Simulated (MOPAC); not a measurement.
# PM6-D3H4X (COSMO benzene, electric field (0, 0, 0.3) V/angstrom) run of CH3BGeO2 (SMILES O=C[B]1[O][GeH2]1)

We compute a geometry optimisation of CH3BGeO2. 

The results are computed with MOPAC 23.2.5.

3 further runs of the same task are left out: 1 that didn't finish, 2 set aside as unsound or not needed.

## Step 1: The structure to begin with

CH3BGeO2: 8 atoms, total charge 0, spin state singlet. As SMILES, `O=C[B]1[O][GeH2]1`. Geometry: a rough force-field guess. This is one conformer, not always the lowest. The run starts from this shape.

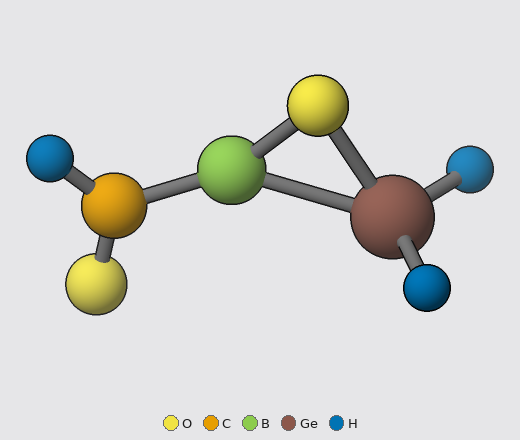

Viewed from a chosen angle; oxygen yellow, carbon amber, boron green, germanium brown, hydrogen blue.

## Step 2: A geometry optimisation at PM6-D3H4X (COSMO benzene, electric field (0, 0, 0.3) V/angstrom)

Contents of mol.xyz:

```xyz
8
CH3BGeO2, PM6-D3H4X
O     -1.671900     1.754100     0.245400
C     -0.797600     1.398900     0.918900
B      0.193800     0.379700     0.320800
O      1.245700    -0.700700     0.518200
Ge     0.498100    -1.188100    -1.041600
H     -0.679800     1.775700     1.935500
H      1.614800    -1.027500    -2.109700
H     -0.311000    -2.449200    -0.843300
```

Contents of mol.mop:

```
EPS=2.27 LBFGS GNORM=1 FIELD=(0,0,0.3) CYCLES=200 PM6-D3H4X AUX(PRECISION=9) THREADS=1
CH3BGeO2, PM6-D3H4X

O  -1.67190 1  1.75410 1  0.24540 1
C  -0.79760 1  1.39890 1  0.91890 1
B   0.19380 1  0.37970 1  0.32080 1
O   1.24570 1 -0.70070 1  0.51820 1
Ge  0.49810 1 -1.18810 1 -1.04160 1
H  -0.67980 1  1.77570 1  1.93550 1
H   1.61480 1 -1.02750 1 -2.10970 1
H  -0.31100 1 -2.44920 1 -0.84330 1
```

Started as:

```console
$ obabel mol.xyz -omop -xk "EPS=2.27 LBFGS GNORM=1 FIELD=(0,0,0.3) CYCLES=200 PM6-D3H4X AUX(PRECISION=9) THREADS=1" -O mol.mop
$ mopac mol.mop
```

mol.out:

```text
MOPAC v23.2.5
PM6-D3H4X CALCULATION RESULTS
[...]
 *  GNORM      - EXIT WHEN GRADIENT NORM DROPS BELOW 1.000
[...]
           Empirical Formula: C H3 O2 B Ge  =     8 atoms
      MOLECULAR POINT GROUP   :   C1
[...]
 CYCLE:     1 TIME:   0.012 TIME LEFT:  2.00D  GRAD.:   364.342 HEAT:  94.65392
[...]
 CYCLE:   191 TIME:   0.004 TIME LEFT:  2.00D  GRAD.:     0.841 HEAT: -50.06568
[...]
     HERBERTS TEST WAS SATISFIED IN BFGS
     SCF FIELD WAS ACHIEVED
[...]
          FINAL HEAT OF FORMATION =        -50.06568 KCAL/MOL =    -209.47482 KJ/MOL
          VAN DER WAALS AREA      =        137.64 SQUARE ANGSTROMS
          DIELECTRIC ENERGY       =         -0.48244 EV
          COSMO AREA              =        137.64 SQUARE ANGSTROMS
          COSMO VOLUME            =        123.01 CUBIC ANGSTROMS
          GRADIENT NORM           =          0.84074          =       0.29725 PER ATOM
          IONIZATION POTENTIAL    =          8.147575 EV
          HOMO LUMO ENERGIES (EV) =         -8.148 -1.248
          NO. OF FILLED LEVELS    =         13
          MOLECULAR WEIGHT        =        130.4335         POINT GROUP:  C1
[...]
                             CARTESIAN COORDINATES
   1    O       -1.090554165     2.440917335    -1.493558657
   2    C       -0.513872337     1.416551961    -1.686795603
   3    B       -0.141064190     0.489991440    -0.430121946
   4    O        0.123896392    -0.150972173     0.565952101
   5   Ge        0.557976553    -1.230535373     2.119869323
   6    H       -0.177809165     0.984068651    -2.639164647
   7    H       -0.503504842    -2.297924111     1.885650721
   8    H        1.914415135    -1.709197725     1.617834735
           Empirical Formula: C H3 O2 B Ge  =     8 atoms
      MOLECULAR POINT GROUP   :   C1
[...]
              NET ATOMIC CHARGES AND DIPOLE CONTRIBUTIONS
  ATOM NO.   TYPE          CHARGE      No. of ELECS.   s-Pop       p-Pop
    1          O          -0.325544        6.3255     1.84670     4.47884
    2          C           0.389441        3.6106     1.16180     2.44876
    3          B           0.426069        2.5739     1.13607     1.43786
    4          O          -0.353422        6.3534     1.62574     4.72768
    5         Ge          -0.511325        4.5113     1.51420     2.99713
    6          H           0.174752        0.8252     0.82525
    7          H           0.097815        0.9022     0.90218
    8          H           0.102213        0.8978     0.89779
 DIPOLE           X         Y         Z       TOTAL
 POINT-CHG.    -0.571     2.021    -8.402     8.661
 HYBRID         0.131    -1.443    -1.184     1.871
 SUM           -0.440     0.578    -9.586     9.614
[...]
 * JOB ENDED NORMALLY *
[...]
```

Run time: 1.4 s. Hardware: 1 thread of Arm Neoverse N1, shared host.

Step by step:

| step | energy from the first frame kept (eV) | largest force (eV/Å) |
| --- | --- | --- |
| 0 | 0.0000 | 11.9667 |
| 8 | -4.0254 | 0.7438 |
| 16 | -4.7087 | 1.4031 |
| 24 | -5.1290 | 0.7412 |
| 32 | -5.3197 | 0.5101 |
| 40 | -5.3315 | 0.1430 |
| 48 | -5.3569 | 0.5244 |
| 56 | -5.4024 | 0.9455 |
| 64 | -5.4987 | 0.3555 |
| 72 | -5.6961 | 0.3503 |
| 80 | -5.8568 | 0.4797 |
| 88 | -5.8931 | 0.1959 |
| 96 | -5.9654 | 0.2812 |
| 104 | -6.0163 | 0.2362 |
| 112 | -6.0343 | 0.0736 |
| 120 | -6.0417 | 0.3472 |
| 128 | -6.0851 | 0.3732 |
| 136 | -6.1019 | 1.3181 |
| 144 | -6.1606 | 0.5338 |
| 152 | -6.1971 | 0.6113 |
| 160 | -6.2474 | 0.2439 |
| 168 | -6.2685 | 0.1282 |
| 176 | -6.2706 | 0.0587 |
| 184 | -6.2740 | 0.0547 |
| 190 | -6.2756 | 0.0198 |

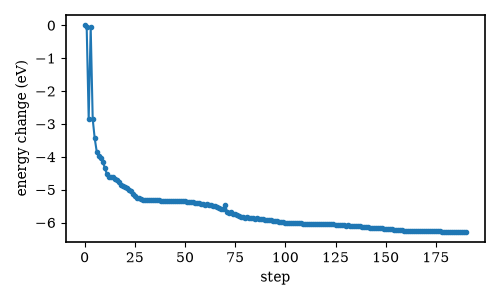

Energy along the run.

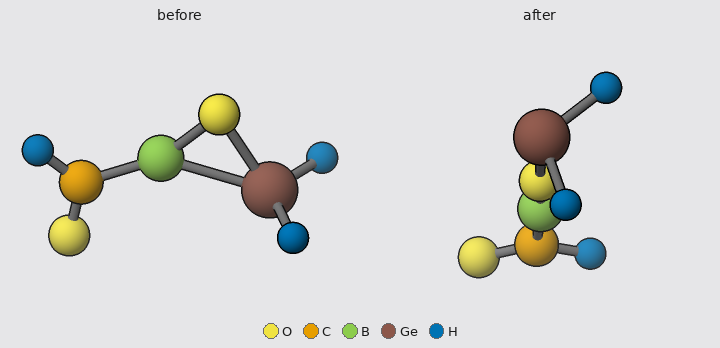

Before and after, at one scale.

After the run. Bond lengths: O1–C2 1.191 Å, C2–B3 1.605 Å, B3–O4 1.214 Å, O4–Ge5 1.941 Å, C2–H6 1.099 Å, Ge5–H7 1.523 Å, Ge5–H8 1.524 Å. Angles: O1–C2–B3 118.8°, C2–B3–O4 176.4°, B3–O4–Ge5 178.0°, O1–C2–H6 128.8°, B3–C2–H6 112.4°, O4–Ge5–H7 96.4°, O4–Ge5–H8 96.3°, H7–Ge5–H8 110.5°.

## Step 3: Summary of results

Level: PM6-D3H4X (COSMO benzene, electric field (0, 0, 0.3) V/angstrom).

```
         quantity           value
    dipole moment          9.61 D
    HOMO–LUMO gap         6.90 eV
heat of formation  -50.1 kcal/mol
```

At the final geometry: Bond lengths: O1–C2 1.191 Å, C2–B3 1.605 Å, B3–O4 1.214 Å, O4–Ge5 1.941 Å, C2–H6 1.099 Å, Ge5–H7 1.523 Å, Ge5–H8 1.524 Å. Angles: O1–C2–B3 118.8°, C2–B3–O4 176.4°, B3–O4–Ge5 178.0°, O1–C2–H6 128.8°, B3–C2–H6 112.4°, O4–Ge5–H7 96.4°, O4–Ge5–H8 96.3°, H7–Ge5–H8 110.5°. The optimisation took 190 steps and changed the energy by -6.276 eV. Bonds broke or formed on the way.
